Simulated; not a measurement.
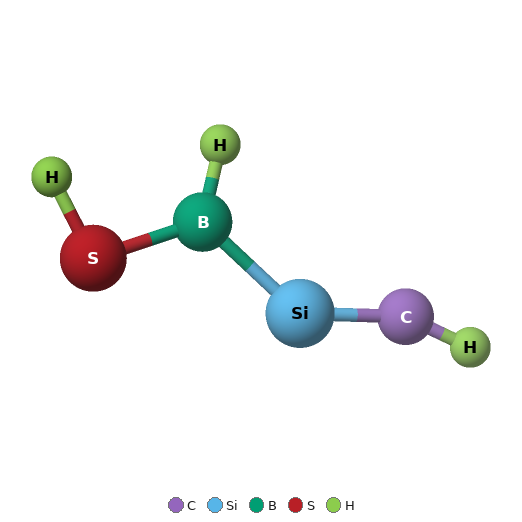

The computed structure is the end point of a PBE0-D4/def2-TZVP optimisation. No frequency run is at hand to confirm it as a minimum. Method: RKS PBE0-D4/def2-TZVPP.

Predict the main results.

The species is CH3BSSi.
- HOMO energy (Kohn–Sham orbital): −6.62 eV
- LUMO energy (Kohn–Sham orbital): −2.75 eV
- HOMO–LUMO gap: 3.87 eV
- dispersion correction: −13.8 kJ/mol

The PBE0-D4/def2-TZVPP run behind this (7 atoms in its input) needed 2.8 s on 2 threads of Arm Neoverse V2. The host was shared, so the time is rough. The program was a development build.
